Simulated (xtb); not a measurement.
# C4H8O+ (SMILES [CH2+][C](C)OC): GFN1-xTB

What is the vertical doublet–quartet gap of C4H8O+ at GFN1-xTB? 

The results are computed with xtb 6.7.1.

4 further runs of the same task are left out: 4 set aside as unsound or not needed.

### 1 The system as given

C4H8O+: 13 atoms, total charge +1, spin state doublet. SMILES: `[CH2+][C](C)OC`. Geometry: relaxed at GFN2-xTB. This is one conformer, not always the lowest.

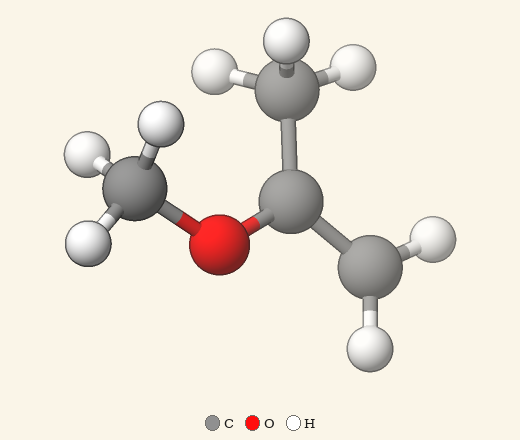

Viewed from a chosen angle; carbon grey, oxygen red, hydrogen white.

### 2 Energy and gradient at GFN1-xTB

File coord:

```
$coord
     -1.648181331376      3.100435858151      1.456922150303  c
     -0.439890447290      0.986626009667      0.476702312198  c
      2.306561913196      0.583452940978      0.715299132693  c
     -1.898040919574     -0.638330587637     -0.678676240398  o
     -0.961228090552     -2.861120941728     -1.764229412689  c
     -0.615842846754      4.550989631414      2.442924550349  h
     -3.664821462532      3.318283485798      1.239887104889  h
      2.700739885531     -1.182118177260      1.717364204799  h
      3.213384788620      2.129400089012      1.712110766172  h
      3.181429519852      0.378738909897     -1.147025963125  h
      0.438832200661     -2.454168420790     -3.239859851626  h
     -2.575621118820     -3.845668252658     -2.580005283429  h
     -0.037303193700     -4.066482750321     -0.351413470135  h
$end
```

On the command line:

```sh
$ xtb coord --grad --gfn 1 --chrg 1 -u 1 | tee xtb.out
```

Output:

```text
* xtb version 6.7.1
[...]
          :  # basis functions                  36          :
[...]
          :  # electrons                        29          :
[...]
          :  Hamiltonian                  GFN1-xTB          :
[...]
          :  net charge                          1          :
          :  unpaired electrons                  1          :
[...]
   *** convergence criteria satisfied after 10 iterations ***
[...]
         ::                     SUMMARY                     ::
         :::::::::::::::::::::::::::::::::::::::::::::::::::::
         :: total energy             -16.924609133004 Eh    ::
         :: gradient norm              0.019329614902 Eh/a0 ::
         :: HOMO-LUMO gap              4.534888044817 eV    ::
         ::.................................................::
         :: SCC energy               -17.131477951708 Eh    ::
         :: -> electrostatic           0.134828841450 Eh    ::
         :: repulsion energy           0.210777188752 Eh    ::
         :: dispersion energy         -0.003908370048 Eh    ::
         :: halogen bond corr.         0.000000000000 Eh    ::
         :: add. restraining           0.000000000000 Eh    ::
         :: total charge               1.000000000000 e     ::
         :::::::::::::::::::::::::::::::::::::::::::::::::::::
[...]
        15        1.0000           -0.6454287             -17.5630 (HOMO)
        16                         -0.4787746             -13.0281 (LUMO)
[...]
     #   Z sym  total        # sym  WBO       # sym  WBO       # sym  WBO
 ---------------------------------------------------------------------------
     1   6 c    3.574 --     2 c    1.405     6 h    0.975     7 h    0.966
     2   6 c    3.841 --     1 c    1.405     4 o    1.256     3 c    1.068
     3   6 c    3.983 --     2 c    1.068     9 h    0.976    10 h    0.927
                             8 h    0.926
     4   8 o    2.367 --     2 c    1.256     5 c    0.913
     5   6 c    3.845 --    12 h    0.973    13 h    0.935    11 h    0.934
                             4 o    0.913
     6   1 h    0.990 --     1 c    0.975
     7   1 h    0.986 --     1 c    0.966
     8   1 h    0.987 --     3 c    0.926
     9   1 h    0.990 --     3 c    0.976
    10   1 h    0.987 --     3 c    0.927
    11   1 h    0.995 --     5 c    0.934
[...]
          | TOTAL ENERGY              -16.924609133004 Eh   |
          | GRADIENT NORM               0.019329614902 Eh/α |
          | HOMO-LUMO GAP               4.534888044817 eV   |
           -------------------------------------------------
[...]
```

Standard error:

```text
normal termination of xtb
```

It took 0.038 s on 1 thread of Intel Xeon Platinum 8488C (Sapphire Rapids), shared host.

### 3 The quartet, same level

File in.coord:

```
$coord angs
    -0.8721800     1.6406800     0.7709700  C
    -0.2327800     0.5221000     0.2522600  C
     1.2205800     0.3087500     0.3785200  C
    -1.0044000    -0.3377900    -0.3591400  O
    -0.5086600    -1.5140400    -0.9335900  C
    -0.3258900     2.4082800     1.2927400  H
    -1.9393400     1.7559600     0.6561200  H
     1.4291700    -0.6255500     0.9087900  H
     1.7004500     1.1268300     0.9060100  H
     1.6835400     0.2004200    -0.6069800  H
     0.2322200    -1.2986900    -1.7144600  H
    -1.3629600    -2.0350400    -1.3652800  H
    -0.0197400    -2.1518900    -0.1859600  H
$end
```

On the command line:

```sh
$ xtb in.coord -c 1 --uhf 3 --gfn 1 --grad > in.out 2> xtb.err
```

Output:

```text
* xtb version 6.7.1
[...]
          :  # basis functions                  36          :
[...]
          :  # electrons                        29          :
[...]
          :  Hamiltonian                  GFN1-xTB          :
[...]
          :  net charge                          1          :
          :  unpaired electrons                  3          :
[...]
   *** convergence criteria satisfied after 10 iterations ***
[...]
         ::                     SUMMARY                     ::
         :::::::::::::::::::::::::::::::::::::::::::::::::::::
         :: total energy             -16.685532232187 Eh    ::
         :: gradient norm              0.153128908760 Eh/a0 ::
         :: HOMO-LUMO gap              2.577204953418 eV    ::
         ::.................................................::
         :: SCC energy               -16.892401050897 Eh    ::
         :: -> electrostatic           0.128950874956 Eh    ::
         :: repulsion energy           0.210777188757 Eh    ::
         :: dispersion energy         -0.003908370048 Eh    ::
         :: halogen bond corr.         0.000000000000 Eh    ::
         :: add. restraining           0.000000000000 Eh    ::
         :: total charge               1.000000000242 e     ::
         :::::::::::::::::::::::::::::::::::::::::::::::::::::
[...]
        16        1.0000           -0.4459350             -12.1345 (HOMO)
        17                         -0.3512245              -9.5573 (LUMO)
[...]
     #   Z sym  total        # sym  WBO       # sym  WBO       # sym  WBO
 ---------------------------------------------------------------------------
     1   6 C    3.018 --     2 C    0.968     6 H    0.963     7 H    0.841
     2   6 C    3.246 --     4 O    1.206     1 C    0.968     3 C    0.867
     3   6 C    3.890 --     9 H    0.975    10 H    0.915     8 H    0.915
                             2 C    0.867
     4   8 O    2.369 --     2 C    1.206     5 C    0.945
     5   6 C    3.858 --     4 O    0.945    13 H    0.925    11 H    0.924
                            12 H    0.898
     6   1 H    0.990 --     1 C    0.963
     7   1 H    0.964 --     1 C    0.841
     8   1 H    0.994 --     3 C    0.915
     9   1 H    0.990 --     3 C    0.975
    10   1 H    0.994 --     3 C    0.915
    11   1 H    0.995 --     5 C    0.924
[...]
          | TOTAL ENERGY              -16.685532232187 Eh   |
          | GRADIENT NORM               0.153128908760 Eh/α |
          | HOMO-LUMO GAP               2.577204953418 eV   |
           -------------------------------------------------
[...]
```

Standard error:

```text
normal termination of xtb
```

It took 0.038 s on 1 thread of Intel Xeon Platinum 8488C (Sapphire Rapids), shared host.

### 4 Results

Level: GFN1-xTB.

| quantity | value |
| --- | --- |
| doublet: total energy | -16.92461 Eh |
| doublet: HOMO energy (partly filled) | -17.56 eV |
| doublet: LUMO energy | -13.03 eV |
| doublet: dispersion energy | -10.26 kJ/mol |
| doublet: largest force on an atom | 0.627 eV/Å |
| quartet: total energy | -16.68553 Eh |
| quartet: HOMO energy (partly filled) | -12.13 eV |
| quartet: LUMO energy | -9.56 eV |
| quartet: dispersion energy | -10.26 kJ/mol |
| quartet: largest force on an atom | 6.097 eV/Å |
| vertical energy of the quartet above the doublet | 6.506 eV |

The method runs without spin polarisation, so open shells lack the exchange term that lowers high spin: such gaps come out too high and can have the wrong sign. The largest force (doublet) is 0.63 eV/Å: the shape isn't a stationary point for this species at this level. At this shape the quartet lies 6.51 eV (628 kJ/mol) above the doublet.
